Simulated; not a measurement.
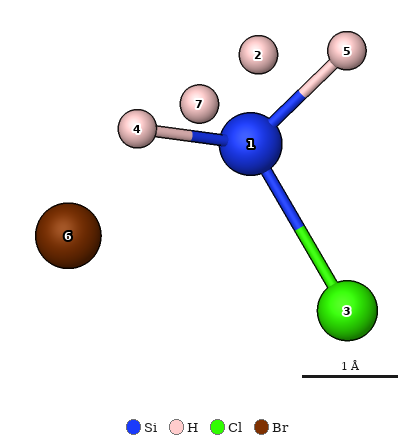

**Figure 1.** The structure as given in the input (ball-and-stick view, seen at an oblique angle; atoms are numbered from 1 in the order of the input).

Molecular dynamics of SiH$_{4}$BrCl (part 1 of 4)

- system: SiH$_{4}$BrCl
- method: RHF/def2-SVP

It belongs to a series of runs on one base structure; here: dynamics from the highest image of the converged band. Figures and captions count atoms from 1; the log counts them from 0 in places.

## What the program printed
```
Engine: dft, x86_64-unknown-linux-gnu
Functional definition: HF
  exchange = exact_x
  correlation = 0
894 factors; integrals over basis functions are off by at most 3.1e-4 eV
mean field evaluation 1: about -90410.1008 eV, gradient 2.2e1 eV
mean field evaluation 2: about -90410.1162 eV, gradient 2.2e1 eV
mean field evaluation 4: about -90411.8917 eV, gradient 2.1e0 eV
mean field evaluation 8: about -90411.9073 eV, gradient 1.0e-1 eV
mean field -90411.90742090 eV, -3322.5763143260 hartree, gradient 2.0e-5 eV, S^2 0.000000; 0 other end points of the search recorded, 0 dependent functions left out
the calculation of the forces begins
reference -90411.90742090 eV, -3322.5763143260 hartree; 35, 35 occupied and 53, 53 virtual orbitals, 894 factors
md step     0: t =     0.00 fs  T =   300.0 K  F+E_penalty+E_count = -90411.90742090 eV  E_kin = 0.193890 eV  conserved = -90411.71353090 eV  (35 SCF iters)
these checks for a lower state are left out or cut short: starts, cluster_reference, orbital_swaps, neighbouring_geometries, increment
894 factors; integrals over basis functions are off by at most 3.0e-4 eV
mean field evaluation 16: about -90411.9063 eV, gradient 1.9e-3 eV
mean field -90411.90627270 eV, -3322.5762721304 hartree, gradient 1.2e-5 eV, S^2 0.000000; 0 other end points of the search recorded, 0 dependent functions left out
the calculation of the forces begins
reference -90411.90627270 eV, -3322.5762721304 hartree; 35, 35 occupied and 53, 53 virtual orbitals, 894 factors
md step     1: t =     0.50 fs  T =   298.3 K  F+E_penalty+E_count = -90411.90627270 eV  E_kin = 0.192763 eV  conserved = -90411.71350941 eV  (27 SCF iters)
[... from here on the SCF iterations and repeated set-up lines of each step are left out, up to the last step ...]
md step     2: t =     1.00 fs  T =   293.0 K  F+E_penalty+E_count = -90411.90281424 eV  E_kin = 0.189338 eV  conserved = -90411.71347616 eV  (28 SCF iters)
md step     3: t =     1.50 fs  T =   284.8 K  F+E_penalty+E_count = -90411.89751444 eV  E_kin = 0.184078 eV  conserved = -90411.71343610 eV  (27 SCF iters)
md step     4: t =     2.00 fs  T =   274.7 K  F+E_penalty+E_count = -90411.89095814 eV  E_kin = 0.177564 eV  conserved = -90411.71339440 eV  (27 SCF iters)
md step     5: t =     2.50 fs  T =   263.7 K  F+E_penalty+E_count = -90411.88376487 eV  E_kin = 0.170409 eV  conserved = -90411.71335595 eV  (27 SCF iters)
md step     6: t =     3.00 fs  T =   252.5 K  F+E_penalty+E_count = -90411.87651302 eV  E_kin = 0.163189 eV  conserved = -90411.71332419 eV  (28 SCF iters)
md step     7: t =     3.50 fs  T =   242.0 K  F+E_penalty+E_count = -90411.86968614 eV  E_kin = 0.156386 eV  conserved = -90411.71330052 eV  (27 SCF iters)
md step     8: t =     4.00 fs  T =   232.7 K  F+E_penalty+E_count = -90411.86365006 eV  E_kin = 0.150366 eV  conserved = -90411.71328402 eV  (27 SCF iters)
md step     9: t =     4.50 fs  T =   225.0 K  F+E_penalty+E_count = -90411.85866287 eV  E_kin = 0.145390 eV  conserved = -90411.71327288 eV  (27 SCF iters)
md step    10: t =     5.00 fs  T =   219.2 K  F+E_penalty+E_count = -90411.85490624 eV  E_kin = 0.141642 eV  conserved = -90411.71326384 eV  (27 SCF iters)
md step    11: t =     5.50 fs  T =   215.5 K  F+E_penalty+E_count = -90411.85253029 eV  E_kin = 0.139276 eV  conserved = -90411.71325468 eV  (27 SCF iters)
md step    12: t =     6.00 fs  T =   214.2 K  F+E_penalty+E_count = -90411.85169236 eV  E_kin = 0.138449 eV  conserved = -90411.71324332 eV  (27 SCF iters)
md step    13: t =     6.50 fs  T =   215.6 K  F+E_penalty+E_count = -90411.85258529 eV  E_kin = 0.139356 eV  conserved = -90411.71322952 eV  (28 SCF iters)
md step    14: t =     7.00 fs  T =   220.1 K  F+E_penalty+E_count = -90411.85544591 eV  E_kin = 0.142232 eV  conserved = -90411.71321345 eV  (28 SCF iters)
md step    15: t =     7.50 fs  T =   228.0 K  F+E_penalty+E_count = -90411.86055009 eV  E_kin = 0.147354 eV  conserved = -90411.71319606 eV  (27 SCF iters)
md step    16: t =     8.00 fs  T =   239.9 K  F+E_penalty+E_count = -90411.86819818 eV  E_kin = 0.155020 eV  conserved = -90411.71317857 eV  (27 SCF iters)
md step    17: t =     8.50 fs  T =   256.1 K  F+E_penalty+E_count = -90411.87869773 eV  E_kin = 0.165536 eV  conserved = -90411.71316175 eV  (27 SCF iters)
md step    18: t =     9.00 fs  T =   277.3 K  F+E_penalty+E_count = -90411.89234895 eV  E_kin = 0.179202 eV  conserved = -90411.71314648 eV  (27 SCF iters)
md step    19: t =     9.50 fs  T =   303.7 K  F+E_penalty+E_count = -90411.90942922 eV  E_kin = 0.196295 eV  conserved = -90411.71313392 eV  (27 SCF iters)
md step    20: t =    10.00 fs  T =   335.8 K  F+E_penalty+E_count = -90411.93017249 eV  E_kin = 0.217047 eV  conserved = -90411.71312582 eV  (27 SCF iters)
md step    21: t =    10.50 fs  T =   373.8 K  F+E_penalty+E_count = -90411.95473888 eV  E_kin = 0.241614 eV  conserved = -90411.71312441 eV  (28 SCF iters)
md step    22: t =    11.00 fs  T =   417.8 K  F+E_penalty+E_count = -90411.98317940 eV  E_kin = 0.270048 eV  conserved = -90411.71313116 eV  (28 SCF iters)
md step    23: t =    11.50 fs  T =   467.7 K  F+E_penalty+E_count = -90412.01541310 eV  E_kin = 0.302267 eV  conserved = -90411.71314577 eV  (27 SCF iters)
md step    24: t =    12.00 fs  T =   523.1 K  F+E_penalty+E_count = -90412.05123601 eV  E_kin = 0.338072 eV  conserved = -90411.71316442 eV  (27 SCF iters)
md step    25: t =    12.50 fs  T =   583.6 K  F+E_penalty+E_count = -90412.09037628 eV  E_kin = 0.377194 eV  conserved = -90411.71318276 eV  (35 SCF iters)
md step    26: t =    13.00 fs  T =   648.9 K  F+E_penalty+E_count = -90412.13257437 eV  E_kin = 0.419379 eV  conserved = -90411.71319552 eV  (32 SCF iters)
md step    27: t =    13.50 fs  T =   718.6 K  F+E_penalty+E_count = -90412.17766211 eV  E_kin = 0.464462 eV  conserved = -90411.71320044 eV  (32 SCF iters)
md step    28: t =    14.00 fs  T =   792.8 K  F+E_penalty+E_count = -90412.22559774 eV  E_kin = 0.512398 eV  conserved = -90411.71319938 eV  (33 SCF iters)
md step    29: t =    14.50 fs  T =   871.5 K  F+E_penalty+E_count = -90412.27644087 eV  E_kin = 0.563245 eV  conserved = -90411.71319626 eV  (33 SCF iters)
md step    30: t =    15.00 fs  T =   954.8 K  F+E_penalty+E_count = -90412.33028655 eV  E_kin = 0.617089 eV  conserved = -90411.71319707 eV  (33 SCF iters)
md step    31: t =    15.50 fs  T =  1042.8 K  F+E_penalty+E_count = -90412.38718710 eV  E_kin = 0.673983 eV  conserved = -90411.71320408 eV  (32 SCF iters)
md step    32: t =    16.00 fs  T =  1135.5 K  F+E_penalty+E_count = -90412.44711088 eV  E_kin = 0.733894 eV  conserved = -90411.71321708 eV  (32 SCF iters)
md step    33: t =    16.50 fs  T =  1232.7 K  F+E_penalty+E_count = -90412.50994391 eV  E_kin = 0.796710 eV  conserved = -90411.71323347 eV  (32 SCF iters)
md step    34: t =    17.00 fs  T =  1334.2 K  F+E_penalty+E_count = -90412.57552024 eV  E_kin = 0.862268 eV  conserved = -90411.71325222 eV  (32 SCF iters)
md step    35: t =    17.50 fs  T =  1439.5 K  F+E_penalty+E_count = -90412.64363542 eV  E_kin = 0.930360 eV  conserved = -90411.71327510 eV  (32 SCF iters)
md step    36: t =    18.00 fs  T =  1548.4 K  F+E_penalty+E_count = -90412.71401802 eV  E_kin = 1.000712 eV  conserved = -90411.71330557 eV  (32 SCF iters)
md step    37: t =    18.50 fs  T =  1660.1 K  F+E_penalty+E_count = -90412.78627495 eV  E_kin = 1.072930 eV  conserved = -90411.71334528 eV  (32 SCF iters)
md step    38: t =    19.00 fs  T =  1773.9 K  F+E_penalty+E_count = -90412.85986606 eV  E_kin = 1.146475 eV  conserved = -90411.71339070 eV  (32 SCF iters)
md step    39: t =    19.50 fs  T =  1888.8 K  F+E_penalty+E_count = -90412.93415806 eV  E_kin = 1.220724 eV  conserved = -90411.71343386 eV  (32 SCF iters)
md step    40: t =    20.00 fs  T =  2003.8 K  F+E_penalty+E_count = -90413.00854895 eV  E_kin = 1.295083 eV  conserved = -90411.71346615 eV  (32 SCF iters)
md step    41: t =    20.50 fs  T =  2118.4 K  F+E_penalty+E_count = -90413.08259771 eV  E_kin = 1.369114 eV  conserved = -90411.71348365 eV  (32 SCF iters)
md step    42: t =    21.00 fs  T =  2232.1 K  F+E_penalty+E_count = -90413.15608258 eV  E_kin = 1.442594 eV  conserved = -90411.71348905 eV  (33 SCF iters)
md step    43: t =    21.50 fs  T =  2344.8 K  F+E_penalty+E_count = -90413.22895920 eV  E_kin = 1.515470 eV  conserved = -90411.71348921 eV  (33 SCF iters)
md step    44: t =    22.00 fs  T =  2456.7 K  F+E_penalty+E_count = -90413.30125322 eV  E_kin = 1.587762 eV  conserved = -90411.71349074 eV  (32 SCF iters)
md step    45: t =    22.50 fs  T =  2567.6 K  F+E_penalty+E_count = -90413.37295486 eV  E_kin = 1.659458 eV  conserved = -90411.71349672 eV  (33 SCF iters)
md step    46: t =    23.00 fs  T =  2677.5 K  F+E_penalty+E_count = -90413.44396993 eV  E_kin = 1.730464 eV  conserved = -90411.71350560 eV  (32 SCF iters)
md step    47: t =    23.50 fs  T =  2786.1 K  F+E_penalty+E_count = -90413.51414232 eV  E_kin = 1.800628 eV  conserved = -90411.71351383 eV  (36 SCF iters)
md step    48: t =    24.00 fs  T =  2893.1 K  F+E_penalty+E_count = -90413.58331310 eV  E_kin = 1.869795 eV  conserved = -90411.71351839 eV  (32 SCF iters)
md step    49: t =    24.50 fs  T =  2998.4 K  F+E_penalty+E_count = -90413.65136486 eV  E_kin = 1.937844 eV  conserved = -90411.71352057 eV  (33 SCF iters)
md step    50: t =    25.00 fs  T =  3101.8 K  F+E_penalty+E_count = -90413.71820737 eV  E_kin = 2.004683 eV  conserved = -90411.71352444 eV  (33 SCF iters)
md step    51: t =    25.50 fs  T =  3203.1 K  F+E_penalty+E_count = -90413.78371678 eV  E_kin = 2.070183 eV  conserved = -90411.71353395 eV  (33 SCF iters)
md step    52: t =    26.00 fs  T =  3302.1 K  F+E_penalty+E_count = -90413.84767886 eV  E_kin = 2.134130 eV  conserved = -90411.71354897 eV  (33 SCF iters)
md step    53: t =    26.50 fs  T =  3398.2 K  F+E_penalty+E_count = -90413.90979449 eV  E_kin = 2.196230 eV  conserved = -90411.71356475 eV  (32 SCF iters)
md step    54: t =    27.00 fs  T =  3490.9 K  F+E_penalty+E_count = -90413.96975703 eV  E_kin = 2.256183 eV  conserved = -90411.71357446 eV  (32 SCF iters)
md step    55: t =    27.50 fs  T =  3580.0 K  F+E_penalty+E_count = -90414.02735582 eV  E_kin = 2.313782 eV  conserved = -90411.71357428 eV  (32 SCF iters)
md step    56: t =    28.00 fs  T =  3665.4 K  F+E_penalty+E_count = -90414.08253514 eV  E_kin = 2.368969 eV  conserved = -90411.71356612 eV  (32 SCF iters)
md step    57: t =    28.50 fs  T =  3747.2 K  F+E_penalty+E_count = -90414.13536955 eV  E_kin = 2.421814 eV  conserved = -90411.71355584 eV  (31 SCF iters)
md step    58: t =    29.00 fs  T =  3825.5 K  F+E_penalty+E_count = -90414.18597403 eV  E_kin = 2.472424 eV  conserved = -90411.71355011 eV  (32 SCF iters)
md step    59: t =    29.50 fs  T =  3900.4 K  F+E_penalty+E_count = -90414.23440227 eV  E_kin = 2.520850 eV  conserved = -90411.71355264 eV  (32 SCF iters)
md step    60: t =    30.00 fs  T =  3971.9 K  F+E_penalty+E_count = -90414.28059032 eV  E_kin = 2.567028 eV  conserved = -90411.71356259 eV  (32 SCF iters)
md step    61: t =    30.50 fs  T =  4039.6 K  F+E_penalty+E_count = -90414.32437172 eV  E_kin = 2.610796 eV  conserved = -90411.71357530 eV  (33 SCF iters)
md step    62: t =    31.00 fs  T =  4103.3 K  F+E_penalty+E_count = -90414.36554870 eV  E_kin = 2.651963 eV  conserved = -90411.71358576 eV  (32 SCF iters)
md step    63: t =    31.50 fs  T =  4162.7 K  F+E_penalty+E_count = -90414.40397006 eV  E_kin = 2.690378 eV  conserved = -90411.71359165 eV  (32 SCF iters)
md step    64: t =    32.00 fs  T =  4217.8 K  F+E_penalty+E_count = -90414.43956682 eV  E_kin = 2.725972 eV  conserved = -90411.71359440 eV  (31 SCF iters)
md step    65: t =    32.50 fs  T =  4268.5 K  F+E_penalty+E_count = -90414.47232940 eV  E_kin = 2.758732 eV  conserved = -90411.71359712 eV  (32 SCF iters)
md step    66: t =    33.00 fs  T =  4314.8 K  F+E_penalty+E_count = -90414.50225754 eV  E_kin = 2.788656 eV  conserved = -90411.71360147 eV  (32 SCF iters)
md step    67: t =    33.50 fs  T =  4356.7 K  F+E_penalty+E_count = -90414.52933570 eV  E_kin = 2.815731 eV  conserved = -90411.71360507 eV  (31 SCF iters)
md step    68: t =    34.00 fs  T =  4394.2 K  F+E_penalty+E_count = -90414.55356673 eV  E_kin = 2.839964 eV  conserved = -90411.71360319 eV  (31 SCF iters)
md step    69: t =    34.50 fs  T =  4427.4 K  F+E_penalty+E_count = -90414.57504104 eV  E_kin = 2.861448 eV  conserved = -90411.71359280 eV  (31 SCF iters)
md step    70: t =    35.00 fs  T =  4456.8 K  F+E_penalty+E_count = -90414.59398285 eV  E_kin = 2.880408 eV  conserved = -90411.71357473 eV  (27 SCF iters)
md step    71: t =    35.50 fs  T =  4482.7 K  F+E_penalty+E_count = -90414.61073016 eV  E_kin = 2.897175 eV  conserved = -90411.71355483 eV  (29 SCF iters)
md step    72: t =    36.00 fs  T =  4505.8 K  F+E_penalty+E_count = -90414.62565050 eV  E_kin = 2.912103 eV  conserved = -90411.71354705 eV  (29 SCF iters)
md step    73: t =    36.50 fs  T =  4526.5 K  F+E_penalty+E_count = -90414.63900212 eV  E_kin = 2.925458 eV  conserved = -90411.71354455 eV  (29 SCF iters)
md step    74: t =    37.00 fs  T =  4544.9 K  F+E_penalty+E_count = -90414.65088867 eV  E_kin = 2.937337 eV  conserved = -90411.71355154 eV  (29 SCF iters)
md step    75: t =    37.50 fs  T =  4560.8 K  F+E_penalty+E_count = -90414.66123421 eV  E_kin = 2.947667 eV  conserved = -90411.71356739 eV  (29 SCF iters)
md step    76: t =    38.00 fs  T =  4574.1 K  F+E_penalty+E_count = -90414.66984092 eV  E_kin = 2.956255 eV  conserved = -90411.71358635 eV  (26 SCF iters)
md step    77: t =    38.50 fs  T =  4584.4 K  F+E_penalty+E_count = -90414.67647983 eV  E_kin = 2.962877 eV  conserved = -90411.71360307 eV  (26 SCF iters)
md step    78: t =    39.00 fs  T =  4591.3 K  F+E_penalty+E_count = -90414.68095615 eV  E_kin = 2.967338 eV  conserved = -90411.71361803 eV  (26 SCF iters)
md step    79: t =    39.50 fs  T =  4594.6 K  F+E_penalty+E_count = -90414.68310874 eV  E_kin = 2.969475 eV  conserved = -90411.71363371 eV  (26 SCF iters)
md step    80: t =    40.00 fs  T =  4594.0 K  F+E_penalty+E_count = -90414.68276836 eV  E_kin = 2.969115 eV  conserved = -90411.71365322 eV  (27 SCF iters)
md step    81: t =    40.50 fs  T =  4589.3 K  F+E_penalty+E_count = -90414.67971658 eV  E_kin = 2.966041 eV  conserved = -90411.71367573 eV  (28 SCF iters)
md step    82: t =    41.00 fs  T =  4579.9 K  F+E_penalty+E_count = -90414.67369707 eV  E_kin = 2.960000 eV  conserved = -90411.71369709 eV  (28 SCF iters)
md step    83: t =    41.50 fs  T =  4565.6 K  F+E_penalty+E_count = -90414.66447664 eV  E_kin = 2.950764 eV  conserved = -90411.71371310 eV  (28 SCF iters)
md step    84: t =    42.00 fs  T =  4546.2 K  F+E_penalty+E_count = -90414.65190786 eV  E_kin = 2.938185 eV  conserved = -90411.71372328 eV  (28 SCF iters)
md step    85: t =    42.50 fs  T =  4521.4 K  F+E_penalty+E_count = -90414.63593566 eV  E_kin = 2.922204 eV  conserved = -90411.71373193 eV  (28 SCF iters)
md step    86: t =    43.00 fs  T =  4491.4 K  F+E_penalty+E_count = -90414.61652498 eV  E_kin = 2.902784 eV  conserved = -90411.71374139 eV  (28 SCF iters)
md step    87: t =    43.50 fs  T =  4455.8 K  F+E_penalty+E_count = -90414.59357021 eV  E_kin = 2.879803 eV  conserved = -90411.71376672 eV  (28 SCF iters)
md step    88: t =    44.00 fs  T =  4414.3 K  F+E_penalty+E_count = -90414.56678194 eV  E_kin = 2.852977 eV  conserved = -90411.71380451 eV  (28 SCF iters)
md step    89: t =    44.50 fs  T =  4366.2 K  F+E_penalty+E_count = -90414.53569641 eV  E_kin = 2.821848 eV  conserved = -90411.71384797 eV  (32 SCF iters)
md step    90: t =    45.00 fs  T =  4310.5 K  F+E_penalty+E_count = -90414.49976280 eV  E_kin = 2.785875 eV  conserved = -90411.71388827 eV  (33 SCF iters)
md step    91: t =    45.50 fs  T =  4246.6 K  F+E_penalty+E_count = -90414.45849116 eV  E_kin = 2.744576 eV  conserved = -90411.71391520 eV  (33 SCF iters)
md step    92: t =    46.00 fs  T =  4174.0 K  F+E_penalty+E_count = -90414.41160467 eV  E_kin = 2.697682 eV  conserved = -90411.71392280 eV  (33 SCF iters)
md step    93: t =    46.50 fs  T =  4092.9 K  F+E_penalty+E_count = -90414.35913006 eV  E_kin = 2.645220 eV  conserved = -90411.71391055 eV  (33 SCF iters)
md step    94: t =    47.00 fs  T =  4003.6 K  F+E_penalty+E_count = -90414.30140738 eV  E_kin = 2.587527 eV  conserved = -90411.71388038 eV  (33 SCF iters)
md step    95: t =    47.50 fs  T =  3907.2 K  F+E_penalty+E_count = -90414.23905456 eV  E_kin = 2.525220 eV  conserved = -90411.71383460 eV  (32 SCF iters)
md step    96: t =    48.00 fs  T =  3805.0 K  F+E_penalty+E_count = -90414.17293560 eV  E_kin = 2.459163 eV  conserved = -90411.71377222 eV  (33 SCF iters)
md step    97: t =    48.50 fs  T =  3698.7 K  F+E_penalty+E_count = -90414.10416777 eV  E_kin = 2.390476 eV  conserved = -90411.71369166 eV  (32 SCF iters)
md step    98: t =    49.00 fs  T =  3590.5 K  F+E_penalty+E_count = -90414.03414116 eV  E_kin = 2.320547 eV  conserved = -90411.71359382 eV  (33 SCF iters)
md step    99: t =    49.50 fs  T =  3482.9 K  F+E_penalty+E_count = -90413.96450053 eV  E_kin = 2.251016 eV  conserved = -90411.71348456 eV  (32 SCF iters)
md step   100: t =    50.00 fs  T =  3378.7 K  F+E_penalty+E_count = -90413.89705269 eV  E_kin = 2.183679 eV  conserved = -90411.71337362 eV  (33 SCF iters)
md step   101: t =    50.50 fs  T =  3280.7 K  F+E_penalty+E_count = -90413.83361159 eV  E_kin = 2.120340 eV  conserved = -90411.71327167 eV  (32 SCF iters)
md step   102: t =    51.00 fs  T =  3191.5 K  F+E_penalty+E_count = -90413.77583100 eV  E_kin = 2.062644 eV  conserved = -90411.71318655 eV  (25 SCF iters)
md step   103: t =    51.50 fs  T =  3113.0 K  F+E_penalty+E_count = -90413.72508364 eV  E_kin = 2.011963 eV  conserved = -90411.71312107 eV  (25 SCF iters)
md step   104: t =    52.00 fs  T =  3047.1 K  F+E_penalty+E_count = -90413.68241982 eV  E_kin = 1.969347 eV  conserved = -90411.71307303 eV  (24 SCF iters)
md step   105: t =    52.50 fs  T =  2994.8 K  F+E_penalty+E_count = -90413.64859966 eV  E_kin = 1.935561 eV  conserved = -90411.71303882 eV  (25 SCF iters)
md step   106: t =    53.00 fs  T =  2957.0 K  F+E_penalty+E_count = -90413.62415307 eV  E_kin = 1.911137 eV  conserved = -90411.71301642 eV  (25 SCF iters)
md step   107: t =    53.50 fs  T =  2934.3 K  F+E_penalty+E_count = -90413.60941651 eV  E_kin = 1.896410 eV  conserved = -90411.71300619 eV  (24 SCF iters)
md step   108: t =    54.00 fs  T =  2926.7 K  F+E_penalty+E_count = -90413.60452418 eV  E_kin = 1.891513 eV  conserved = -90411.71301136 eV  (24 SCF iters)
md step   109: t =    54.50 fs  T =  2934.1 K  F+E_penalty+E_count = -90413.60936823 eV  E_kin = 1.896335 eV  conserved = -90411.71303296 eV  (24 SCF iters)
md step   110: t =    55.00 fs  T =  2956.1 K  F+E_penalty+E_count = -90413.62358587 eV  E_kin = 1.910518 eV  conserved = -90411.71306777 eV  (25 SCF iters)
md step   111: t =    55.50 fs  T =  2991.6 K  F+E_penalty+E_count = -90413.64660969 eV  E_kin = 1.933500 eV  conserved = -90411.71310962 eV  (26 SCF iters)
md step   112: t =    56.00 fs  T =  3039.8 K  F+E_penalty+E_count = -90413.67776688 eV  E_kin = 1.964615 eV  conserved = -90411.71315230 eV  (26 SCF iters)
md step   113: t =    56.50 fs  T =  3099.5 K  F+E_penalty+E_count = -90413.71637115 eV  E_kin = 2.003177 eV  conserved = -90411.71319413 eV  (25 SCF iters)
md step   114: t =    57.00 fs  T =  3169.6 K  F+E_penalty+E_count = -90413.76174530 eV  E_kin = 2.048506 eV  conserved = -90411.71323916 eV  (33 SCF iters)
md step   115: t =    57.50 fs  T =  3249.1 K  F+E_penalty+E_count = -90413.81315916 eV  E_kin = 2.099865 eV  conserved = -90411.71329415 eV  (32 SCF iters)
```

The run behind this (7 atoms in its input) took 3.4 min of wall time on one thread of Intel Xeon 6975P-C (Granite Rapids), with a peak memory of 0.21 GiB. Launch command: `dft run input.yaml --threads 1 --pin off --max-ram 2048MiB --backend cpu --events-out ev --progress --plain --runs-dir out`. The host was shared with other jobs. The program was a development build.
